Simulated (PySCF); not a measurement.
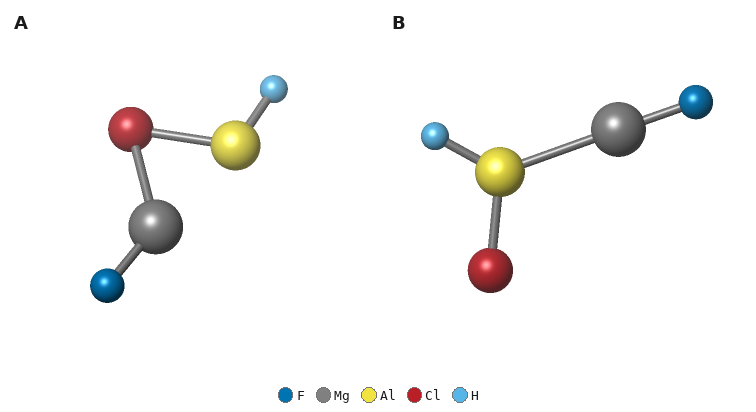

2 stationary structures of one formula. Geometries: PBE0-D4/def2-TZVP. Electronic energies: RHF-CCSD(T) (frozen core)/def2-TZVPP (PySCF 2.14.0), without zero-point energy. No frequency run is at hand to confirm each as a minimum. Each is one conformer, not always the lowest.

Rank them by energy, lowest first.

Answer. B is lowest (Cs); A lies 5.4 kcal/mol above it (Cs).

Give E(B) − E(A) in kcal/mol at these levels too: PBE0-D4/def2-TZVPP; PBE0-D4/def2-TZVP; ωB97M-V/def2-TZVPP; B3LYP-D4/def2-TZVPP; PBE-D4/def2-TZVPP; r2SCAN-D4/def2-TZVPP; RHF-CCSD(T) (frozen core)/def2-TZVPP.

```json
{"level": "PBE0-D4/def2-TZVPP", "E(B) − E(A) (kcal/mol)": "−5.0"}
{"level": "PBE0-D4/def2-TZVP", "E(B) − E(A) (kcal/mol)": "−5.1"}
{"level": "ωB97M-V/def2-TZVPP", "E(B) − E(A) (kcal/mol)": "−3.9"}
{"level": "B3LYP-D4/def2-TZVPP", "E(B) − E(A) (kcal/mol)": "−5.4"}
{"level": "PBE-D4/def2-TZVPP", "E(B) − E(A) (kcal/mol)": "−4.2"}
{"level": "r2SCAN-D4/def2-TZVPP", "E(B) − E(A) (kcal/mol)": "−4.1"}
{"level": "RHF-CCSD(T) (frozen core)/def2-TZVPP", "E(B) − E(A) (kcal/mol)": "−5.4"}
```

Time and hardware: 14 timed runs behind this (inputs of 5 atoms) took 7.3 s to 3.2 min of wall time each (median 15 s), on 2 threads of Intel Xeon at 2.6 GHz. Of these: B3LYP-D4/def2-TZVPP (2 runs), 7.3 to 7.8 s each; wB97M-V/def2-TZVPP (2 runs), 3.2 min each. This isn't a like-for-like benchmark. The hosts were shared, so the times are rough.
